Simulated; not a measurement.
System: the Pu³³⁺ ion, configuration [Kr] 4d9 4f14 5s1 5d1 (high spin). Level of theory: scalar-relativistic Kohn-Sham, BP86, spin-polarised, spherical densities, finite nucleus. Computed with the in-house radial solver.

Wanted: the reduced density gradient s and the kinetic indicator α = (τ − τW)/τunif, the ingredients of GGAs and meta-GGAs.

s starts near 1.31 at the inner end, has maxima between the shells at r = 0.011 bohr (0.75), 0.053 bohr (0.47) and 0.17 bohr (0.44), and grows in the tail, to 5.8 at 1.1 bohr. α peaks at r = 0.018 bohr (1.4), 0.078 bohr (1.3) and 0.20 bohr (1.5), where shells overlap, and is small where one s orbital dominates. In the tail α rises again, to 6.3 at the end, as it does where the highest occupied level has l > 0.

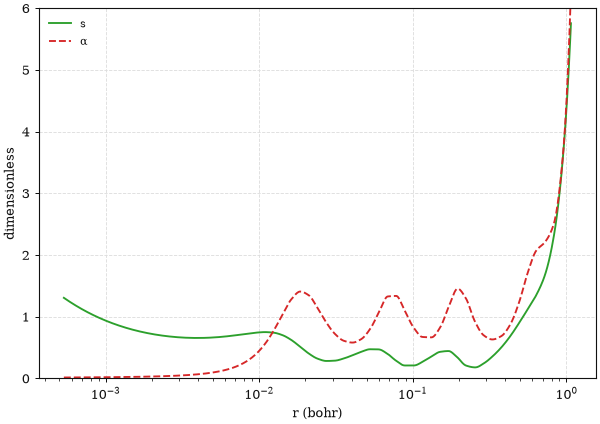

Timing: the run behind this took 0.33 s of wall time on one thread of Arm Neoverse N1. The host was shared, so the time is rough.
